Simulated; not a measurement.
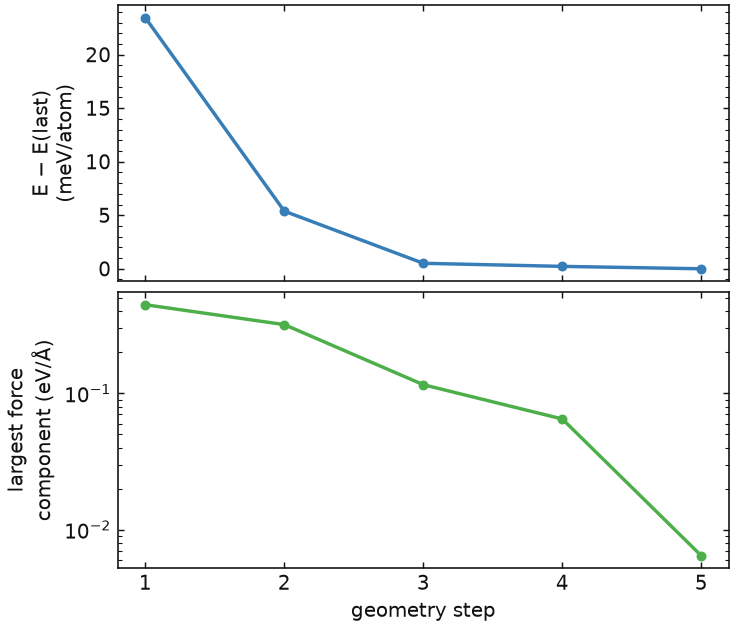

History of a geometry optimisation. Only the atoms move.

```
crystal:
  lattice:
    - [4.9691217769, 0.0, 0.0]
    - [-2.4845608885, 4.3033856933, 0.0]
    - [0.0, 0.0, 24.1288596174]
  atoms:
    - { symbol: Ac, position: [0.3333333333, 0.6666666667, 0.310831101] }
    - { symbol: Se, position: [0.6666666667, 0.3333333333, 0.3528686341] }
    - { symbol: Ac, position: [0.6666666667, 0.3333333333, 0.4789812334] }
    - { symbol: Se, position: [0.0, 0.0, 0.5210187666] }
    - { symbol: Ac, position: [0.0, 0.0, 0.6471313659] }
    - { symbol: Se, position: [0.3333333333, 0.6666666667, 0.689168899] }
basis:
  ecutwfc: 600
  ecutrho_ratio: 5
kpoints:
  mp_grid: { grid: [9, 9, 1] }
hamiltonian:
  xc: pbe
scf:
  occupations: { method: gaussian, width: 0.1 }
output:
  forces: true
  eigenvalues: true
  write_density: true
  write_potential: true
  elf: true
  volumetric_format: npy
relax:
  adjacent_minimum: "off"
  f_tol: 0.02
  max_steps: 60
efield:
  axis: 3
  dipole_correction: true
  ramp_width: 0.04
```

Command:
```bash
dft run input.yaml --threads 2 --pin off --max-ram 4096MiB --backend cpu --events-out ev --progress --plain --runs-dir out
```

Q: How did the optimisation end?

A: The optimisation met its thresholds at geometry 5, counting the start as the first. The energy fell by about 23 meV/atom from the first step to the last. The largest force component goes from about 0.45 eV/Å at the start to 6 × 10⁻³ eV/Å at the end.

Time and hardware: the PBE relaxation behind this (6 atoms in its input) took 6.3 min on 2 threads of Arm Neoverse V1, with a peak memory of 2 GiB. The host was shared, and the program was a development build.
